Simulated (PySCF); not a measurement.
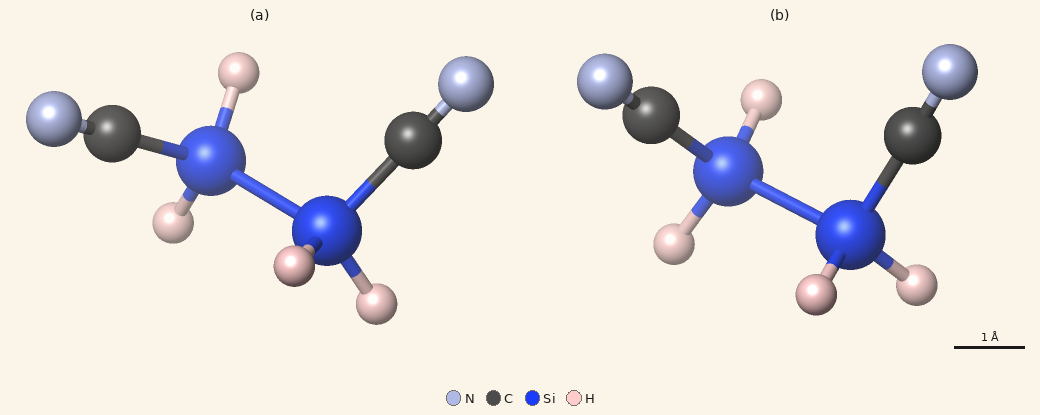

The structure of C$_{2}$H$_{4}$N$_{2}$Si$_{2}$ before (left) and after (right) a relaxation, at one scale.

The picture is a ball-and-stick view, seen at a tilt.

The start comes from GFN2-xTB. Its atoms were then displaced at random by about 0.01 Å.

These are results of PBE0-D3(BJ)/def2-SVP geometry optimisation, gas phase (PySCF 2.14.0, density-fitted response routines), not measurements. 

What changed between the two?

Answer. The largest moves after the best rigid fit, 0.73 Å, are those of N atoms. Largest moves by element: N 0.73 Å, H 0.56 Å, C 0.39 Å, Si 0.16 Å. Some distances before and after: C–N 1.116 → 1.160 Å, H–Si 1.455 → 1.489 Å, Si–Si 2.373 → 2.348 Å, C–N 1.142 → 1.160 Å. Bond angles that change, for instance: Si–Si–H 114.5° → 111.5°, C–Si–H 104.8° → 107.8°, Si–Si–H 113.9° → 111.5°. Among other motions, groups turn about Si–Si by about 35°. The energy falls by 5.35 kcal/mol in 15 geometry steps. The run took 92 s on 1 thread of Arm Neoverse V1, with other jobs on the host.
